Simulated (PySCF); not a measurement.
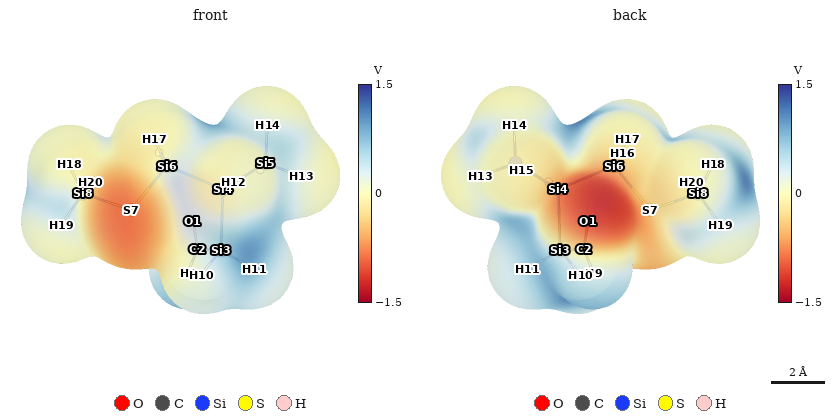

CH12OSSi5. The molecular electrostatic potential painted on the density surface at 0.001 e/bohr³, seen from the front and from behind; red is negative and blue positive.

Geometry: GFN2-xTB.

Method: PBE0/pcSseg-1, SCF density, gas phase, non-relativistic (PySCF).

Input file:

```
{"job": {"kind": "nmr", "xc": "PBE0", "basis": "pcSseg-1"}, "charge": 0, "multiplicity": 1}
O     -0.618926    -0.985329    -1.417654
C     -0.220391    -0.159943    -2.208338
Si    -0.300872     1.699222    -1.747597
Si    -0.968996     1.315491     0.457061
Si    -3.215542     0.696960     0.610506
Si     0.455511    -0.235245     1.447863
S      2.266834    -0.170724     0.239561
Si     3.306895    -1.959986     0.740528
H      0.181415    -0.501674    -3.180718
H      0.977455     2.285742    -2.150735
H     -1.292658     2.256658    -2.682222
H     -0.818314     2.595020     1.198573
H     -4.095231     1.743395     0.080819
H     -3.641801     0.479638     1.996639
H     -3.534192    -0.523726    -0.126067
H      0.019775    -1.627941     1.441062
H      0.933367     0.025144     2.808947
H      3.749455    -1.864542     2.126239
H      4.413450    -1.973298    -0.199424
H      2.397616    -3.084184     0.561922
```

Launched as:

```sh
OMP_NUM_THREADS=1 python probes_run.py task.json out
```

### Which sites attract a positive test charge, and which a negative one?

A positive charge is drawn to the negative regions and a negative charge to the positive ones. The most negative region (about −1.2 V, or −28 kcal/mol for a unit charge) lies over O1, the most positive (about +1.0 V, or +23 kcal/mol for a unit charge) over Si3, Si6 and Si8. O1 is a likely acceptor of a hydrogen bond.

The PBE0/pcSseg-1 NMR shielding run behind this (20 atoms in its input) took 2.2 min of wall time on one thread of Arm Neoverse N1, with a peak memory of 1.2 GiB. The host was shared with other jobs.
